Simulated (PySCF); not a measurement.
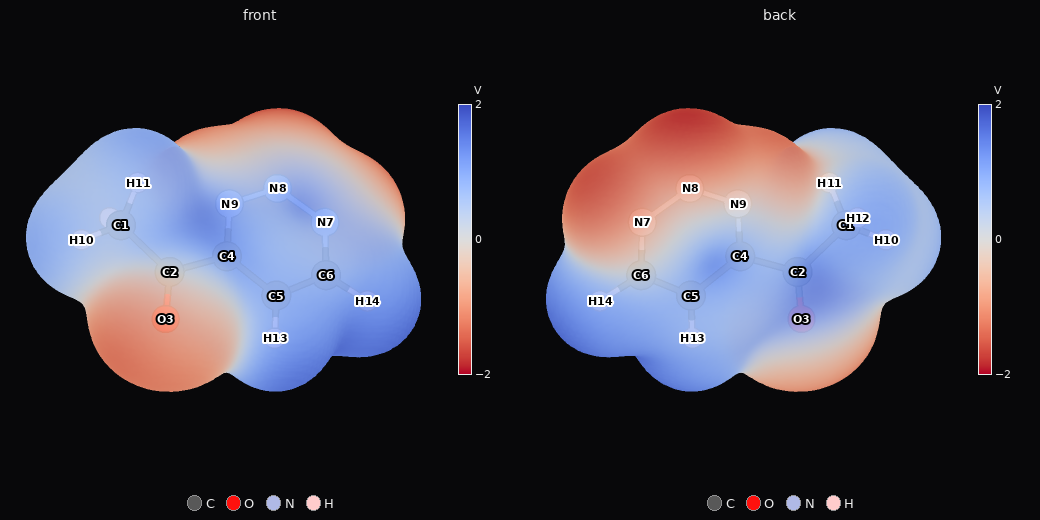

The picture shows: C₅H₅N₃O. The molecular electrostatic potential painted on the density surface at 0.002 e/bohr³, seen from the front and from behind; red is negative and blue positive.

Geometry: GFN2-xTB.

Theory: PBE0/pcSseg-1, SCF density, gas phase, non-relativistic in PySCF 2.14.0.

```json
{"atom": "C", "x (Å)": "-2.2937", "y (Å)": "0.0157", "z (Å)": "-0.5921"}
{"atom": "C", "x (Å)": "-1.2922", "y (Å)": "0.2127", "z (Å)": "0.4989"}
{"atom": "O", "x (Å)": "-1.5585", "y (Å)": "0.5095", "z (Å)": "1.6377"}
{"atom": "C", "x (Å)": "0.1387", "y (Å)": "0.0115", "z (Å)": "0.0825"}
{"atom": "C", "x (Å)": "1.1834", "y (Å)": "0.1593", "z (Å)": "0.9942"}
{"atom": "C", "x (Å)": "2.4502", "y (Å)": "-0.0568", "z (Å)": "0.4689"}
{"atom": "N", "x (Å)": "2.6148", "y (Å)": "-0.3783", "z (Å)": "-0.8072"}
{"atom": "N", "x (Å)": "1.5956", "y (Å)": "-0.4964", "z (Å)": "-1.5896"}
{"atom": "N", "x (Å)": "0.3877", "y (Å)": "-0.3138", "z (Å)": "-1.1862"}
{"atom": "H", "x (Å)": "-3.2988", "y (Å)": "0.1792", "z (Å)": "-0.2143"}
{"atom": "H", "x (Å)": "-2.0769", "y (Å)": "0.7036", "z (Å)": "-1.4065"}
{"atom": "H", "x (Å)": "-2.1964", "y (Å)": "-0.9918", "z (Å)": "-0.9912"}
{"atom": "H", "x (Å)": "0.9933", "y (Å)": "0.4221", "z (Å)": "2.0226"}
{"atom": "H", "x (Å)": "3.3521", "y (Å)": "0.0231", "z (Å)": "1.0601"}
```

### Which sites attract a positive test charge, and which a negative one?

A positive charge is drawn to the negative regions and a negative charge to the positive ones. The most negative region (about −1.8 V) lies over N8, the most positive (about +1.6 V) over C5, C6 and H14. N8 is a likely acceptor of a hydrogen bond.

The PBE0/pcSseg-1 NMR shielding run behind this (14 atoms in its input) took 31 s of wall time on one thread of Arm Neoverse V1, with a peak memory of 0.79 GiB. The host was shared with other jobs, which can slow a run.
